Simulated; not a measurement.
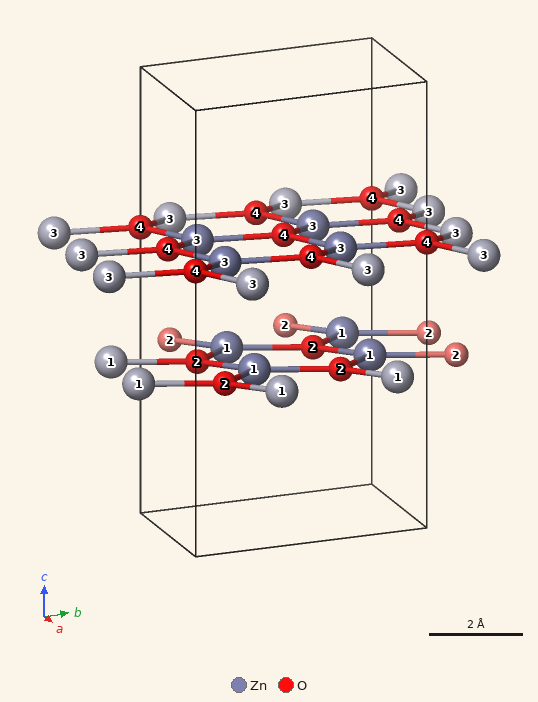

*The input geometry (ball-and-stick view of the 2 × 2 repeat of the cell, with the vacuum cut short, seen slightly off an axis; neighbours outside the cell are drawn fainter; atoms are numbered from 1 in the order of the input). An atom can appear more than once, as a periodic image.*

# Single-point calculation, with input and output: ZnO

ZnO (slab, 4 atoms in the cell), computed with DFT, PBE, dispersion d3bj, plane waves, PAW, PAW set soft_1, no spin polarisation.

Figures and captions count atoms from 1; the log counts them from 0 in places.

**Output**
```
Engine: dft, aarch64-unknown-linux-gnu
Pseudopotentials: kind: paw
Pseudopotential: Zn, paw, valence charge 12, recommended cutoff 420 eV (normal), [file]
Pseudopotential: O, paw, valence charge 6, recommended cutoff 420 eV (normal), [file]
Functional definition: PBE
  parameter kappa = 0.804
  parameter beta = 0.06672455060314922
  exchange = pbe_x(kappa = kappa, mu = beta*pi^2/3)
  correlation = pbe_c(beta = beta)
Crystal: 4 atoms, lattice volume = 162.239 Å³
Basis set: ecut = 420 eV, 3227 PW (Γ), exchange–correlation on 72×72×360 points (27 copies of the dense FFT grid, shifted against one another)
Bands: 22, of which v1, the nominal top of the filled ones, is band 18 counted from 1 (17 counted from 0)
Symmetry: 6 space group operations
Space group: P3m1 (ITA 156), of the structure as read, at distance tolerance 5.5e-5 Å
k-points: 12 of 81 (time reversal used)
Non-local potential: Zn, projectors of the file, l = 0: 2, l = 1: 2, l = 2: 3, l = 3: 1
Non-local potential: O, projectors of the file, l = 0: 2, l = 1: 2, l = 2: 1
PAW form: soft (Blöchl's): semilocal exchange-correlation on the pseudo side does not see the compensation charge
PAW one-centre angular grid: Zn, 590 points (default); XC on 64 Gauss nodes
PAW one-centre angular grid: O, 110 points (default); XC on 64 Gauss nodes
Initial density: superposition of atomic densities (neutral atoms: chi_scale 0, normalization atom)
Initial wavefunctions: pseudopotential atomic-orbital guess
Functional: x = pbe(κ = 0.804, μ = 0.2195149727645171), c = pbe(β = 0.06672455060314922)
SCF iter   1: F=—  HF=-7777.310866 eV  |F-HF|=—  |Δ(HF+E_count)|=         —  Δρ=8.79e-2  dr2=1.40e1  ethr=3.10e-3  p=-0.000 e·Å  D=-2.50e-6 V/Å  ΔV_dip=0.00 eV  dr2_dipole=5.85e-3  V_vac-E_F(+/−)=6.96/6.96 eV  ⟨swp⟩=6.6  Hψ=1495  notcnv=0
efield: sawtooth ramp at fractional position 0.8121 (placed from the atoms, in the widest stretch of the axis that holds none; the zero of the levels goes with the place), width 0.0400; the density the first Hamiltonian is built on has a dipole p = -0.000 e·Å; the dipole correction subtracts the counter field D = -2.50e-6 V/Å, which shifts the + side's vacuum level by +0.00 eV against the − side's; the planar-averaged density in the ramp window peaks in size at 4.8e-6 e/Å³
preconditioner: auto → none  [insulator: Δε(μ)=2.158 eV  Ē_g=11.762 eV  σ=0.050 eV  W_gap=1.00  n_scr=10 (ndim 8)  ℏωp=17.5 eV  f_vac=0.640  D(μ)=0.00/eV (n_scr^D=0)  ε∞_Penn≈3.2]
SCF iter   2: F=—  HF=-7775.204012 eV  |F-HF|=—  |Δ(HF+E_count)|=    2.11e0  Δρ=8.18e-2  dr2=7.20e0  ethr=3.10e-3  p=-0.051 e·Å  D=-5.71e-2 V/Å  ΔV_dip=1.00 eV  dr2_dipole=6.78e-3  V_vac-E_F(+/−)=4.24/3.24 eV  ⟨swp⟩=4.0  Hψ=805  notcnv=0
preconditioner: auto → LDOS  [insulator: Δε(μ)=0.129 eV  Ē_g=11.357 eV  σ=0.050 eV  W_gap=0.93  n_scr=10 (ndim 8)  ℏωp=17.5 eV  f_vac=0.657  D(μ)=0.15/eV (n_scr^D=2)  ε∞_Penn≈3.4  β→1.0]
SCF iter   3: F=—  HF=-7773.473090 eV  |F-HF|=—  |Δ(HF+E_count)|=    1.73e0  Δρ=7.58e-3  dr2=1.05e-1  ethr=3.10e-3  p=-0.017 e·Å  D=-1.95e-2 V/Å  ΔV_dip=0.34 eV  dr2_dipole=3.21e-3  V_vac-E_F(+/−)=5.17/4.83 eV  ⟨swp⟩=3.2  Hψ=663  notcnv=0
SCF iter   4: F=—  HF=-7773.499332 eV  |F-HF|=—  |Δ(HF+E_count)|=   2.62e-2  Δρ=1.06e-2  dr2=1.66e-1  ethr=2.92e-4  p=-0.085 e·Å  D=-9.51e-2 V/Å  ΔV_dip=1.66 eV  dr2_dipole=2.17e-2  V_vac-E_F(+/−)=5.29/3.62 eV  ⟨swp⟩=3.6  Hψ=654  notcnv=0
SCF iter   5: F=—  HF=-7773.447477 eV  |F-HF|=—  |Δ(HF+E_count)|=   5.19e-2  Δρ=3.33e-3  dr2=2.07e-2  ethr=2.92e-4  p=-0.025 e·Å  D=-2.82e-2 V/Å  ΔV_dip=0.49 eV  dr2_dipole=1.72e-3  V_vac-E_F(+/−)=4.78/4.29 eV  ⟨swp⟩=2.9  Hψ=633  notcnv=0
SCF iter   6: F=—  HF=-7773.442517 eV  |F-HF|=—  |Δ(HF+E_count)|=   4.96e-3  Δρ=9.68e-4  dr2=2.03e-3  ethr=5.75e-5  p=-0.041 e·Å  D=-4.58e-2 V/Å  ΔV_dip=0.80 eV  dr2_dipole=1.60e-4  V_vac-E_F(+/−)=4.91/4.11 eV  ⟨swp⟩=2.8  Hψ=587  notcnv=0
SCF iter   7: F=—  HF=-7773.442027 eV  |F-HF|=—  |Δ(HF+E_count)|=   4.90e-4  Δρ=2.56e-4  dr2=1.21e-4  ethr=5.65e-6  p=-0.038 e·Å  D=-4.22e-2 V/Å  ΔV_dip=0.74 eV  dr2_dipole=2.10e-6  V_vac-E_F(+/−)=4.94/4.20 eV  ⟨swp⟩=2.3  Hψ=470  notcnv=0
SCF iter   8: F=—  HF=-7773.442007 eV  |F-HF|=—  |Δ(HF+E_count)|=   2.03e-5  Δρ=9.84e-5  dr2=1.86e-5  ethr=3.36e-7  p=-0.037 e·Å  D=-4.13e-2 V/Å  ΔV_dip=0.72 eV  dr2_dipole=4.10e-7  V_vac-E_F(+/−)=4.92/4.20 eV  ⟨swp⟩=2.0  Hψ=444  notcnv=0
SCF iter   9: F=—  HF=-7773.442187 eV  |F-HF|=—  |Δ(HF+E_count)|=   1.81e-4  Δρ=3.11e-5  dr2=1.37e-6  ethr=5.18e-8  p=-0.037 e·Å  D=-4.16e-2 V/Å  ΔV_dip=0.73 eV  dr2_dipole=6.47e-8  V_vac-E_F(+/−)=4.92/4.19 eV  ⟨swp⟩=2.1  Hψ=460  notcnv=0
SCF iter  10: F=-7773.442187 eV  HF=-7773.442187 eV  |F-HF|=1.66e-7  |Δ(HF+E_count)|=   3.03e-7  Δρ=9.42e-6  dr2=6.90e-8  ethr=2.78e-10  p=-0.037 e·Å  D=-4.15e-2 V/Å  ΔV_dip=0.73 eV  dr2_dipole=3.90e-11  V_vac-E_F(+/−)=4.92/4.19 eV  ⟨swp⟩=6.5  Hψ=1649  notcnv=0
SCF 1 converged in 10 iterations: F = -7773.442187 eV  dr2 = 6.90e-8
  greatest PAW one-centre occupation: 0.988 electrons in one spin orbital (limit 2), on the Zn atom at site 0 (counted from 0), in its partial waves of l = 2
```

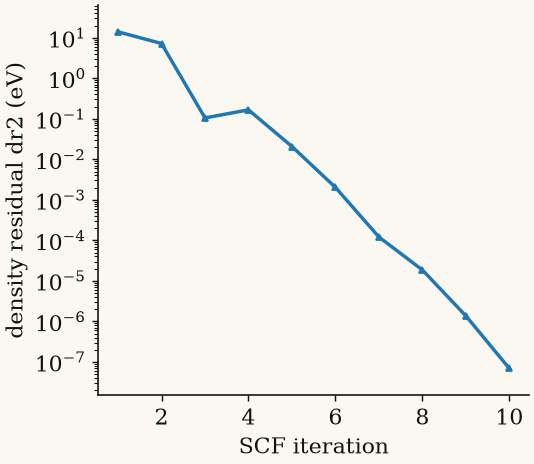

*Convergence of the self-consistent field: density residual dr2 against the SCF iteration.*

The residual falls almost steadily, with no more than small rises.

```
SCF converged after 10 iterations
Free energy (F): -7773.442187 eV
Harris-Foulkes:  -7773.442187 eV  (|F-HF|=1.66e-7)
Internal energy: -7773.442187 eV  (E = F + TS)
E sigma→0 (E₀):  -7773.442187 eV
Fermi energy:    -0.889380 eV
Dipole field:    D = -0.041483 V/Å  (p = -0.037193 e·Å, saw-weighted, corrected)
Work function:   Φ+ = 4.9172 eV   Φ− = 4.1913 eV
Levels:          The Fermi level and band energies are counted from a zero that moves with the ramp; work functions are not
--- Per-component energies (eV) ---
  E_band       = -257.891087
  E_kinetic    = 628.653717
  E_local      = -24142.328900  (includes V_loc(G=0)·N_el)
  E_nonlocal   = 1752.785448
  E_hartree    = 11357.946601
  E_xc         = -297.653372
  E_vxc        = -281.503953  (∫ρ·V_xc dr)
  E_paw        = -4124.098664  (= ΣΔE_a)
  E_vpaw       = -931.399589  (= ΣTr[D̂ρ^β])
  E_aug_tail   = 0.001014  (compensation charges beyond the density's cutoff)
  E_efield     = 0.000771  (sawtooth field / dipole correction)
  E_vefield    = -0.012744  (∫n·V_field dr)
  E_ewald      = 7051.804456
  E_disp       = -0.553259  (pairwise vdW)
  E_smearing   = -0.000000  (= −TS)
  E_closure    = -0.000000  (closes the sum)
  Σ components = -7773.442187   (vs F -7773.442187, Δ=0.00e0)
--- Forces (eV/Å), atoms counted from 1 ---
  atom   1  Zn    -0.00000000     0.00000000    -0.00004280
  atom   2  O      0.00000000    -0.00000000    -0.00006395
  atom   3  Zn    -0.00000000     0.00000000    -0.00008741
  atom   4  O      0.00000000    -0.00000000     0.00015052
  max |Σ_I F_I| component: 4.36e-5 eV/Å
--- Band table (eV; the first three rows and the last of 12) ---
  k-point 0: bands = ["-19.6276", "-18.9381", "-8.1669", "-8.1669", "-7.5749", "-7.5749", "-6.8533", "-6.7427", "-6.7427", "-6.2862", "-6.1204", "-6.1204", "-5.2285", "-3.3536", "-1.9986", "-1.9986", "-1.3985", "-1.3985", "-0.3819", "1.4098", "3.0896", "3.9317"]
  k-point 1: bands = ["-19.5679", "-18.8833", "-8.1926", "-8.0844", "-7.6089", "-7.4925", "-6.9062", "-6.8144", "-6.7483", "-6.2327", "-6.2077", "-6.1247", "-4.9554", "-3.2804", "-2.5509", "-2.2116", "-1.9685", "-1.6060", "0.3242", "1.8099", "3.3005", "4.1744"]
  k-point 2: bands = ["-19.4135", "-18.7417", "-8.2178", "-7.8538", "-7.6512", "-7.2630", "-7.1191", "-6.8020", "-6.7623", "-6.3809", "-6.1354", "-6.1182", "-4.4179", "-3.7650", "-3.1333", "-2.7519", "-2.6685", "-2.1327", "1.4718", "2.6068", "3.8123", "4.7409"]
  k-point 11: bands = ["-19.0294", "-18.3889", "-7.7215", "-7.3619", "-7.0953", "-6.9614", "-6.9280", "-6.6416", "-6.4041", "-6.2911", "-6.0930", "-5.8915", "-5.7078", "-5.4969", "-5.1163", "-4.9588", "-2.7998", "-2.1754", "4.5537", "5.3676", "5.9047", "6.1711"]
```

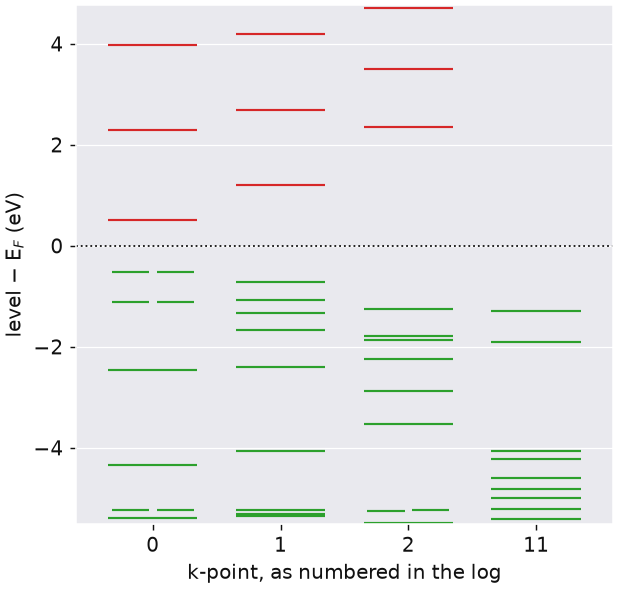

*Kohn–Sham levels near the Fermi level (dotted) at the few k-points that the log prints; levels within 0.02 eV of each other stand side by side.*

Among these points the highest filled and lowest empty levels are 1.02 eV apart, which is the gap on the mesh.

This output came from the following input.

**The input**
```yaml
crystal:
  lattice:
    - [3.2718507662, 0.0, 0.0]
    - [-1.6359253831, 2.8335058809, 0.0]
    - [0.0, 0.0, 17.5]
  atoms:
    - { symbol: Zn, position: [0.3333333333, 0.6666666667, 0.2571428571] }
    - { symbol: O, position: [0.6666666667, 0.3333333333, 0.2546480318] }
    - { symbol: Zn, position: [0.6666666667, 1.3333333333, 0.4053645293] }
    - { symbol: O, position: [1.0, 1.0, 0.4094993841] }
basis:
  xc_grid: 3
kpoints:
  mp_grid: { grid: [9, 9, 1] }
hamiltonian:
  xc: pbe
  pseudopotentials: { kind: paw, paw: { folder: soft_1 } }
  dispersion: d3bj
scf:
  occupations: { method: gaussian, width: 0.05 }
output:
  forces: true
  eigenvalues: true
efield:
  axis: 3
  dipole_correction: true
  ramp_width: 0.04
```

Command:
```bash
dft run input.yaml --threads 1 --pin off --max-ram 3072MiB --backend cpu --events-out ev --progress --plain --runs-dir out
```

**Key numbers**

| quantity | value |
| --- | --- |
| outcome | converged |
| electrons treated | 36 |
| free energy | −7773.4422 eV |
| Fermi energy | −0.889 eV |
| gap on the k-point mesh | 1.02 eV |
| largest force (length of the vector) | under 0.001 eV/Å |
| hardware | 1 thread of Arm Neoverse V2, 24 GiB of memory available, shared host |
| wall time | 5.7 s |
| peak memory | 0.38 GiB |

Settings chosen away from the usual ones: basis.xc_grid set to 3; basis.ecutwfc removed.
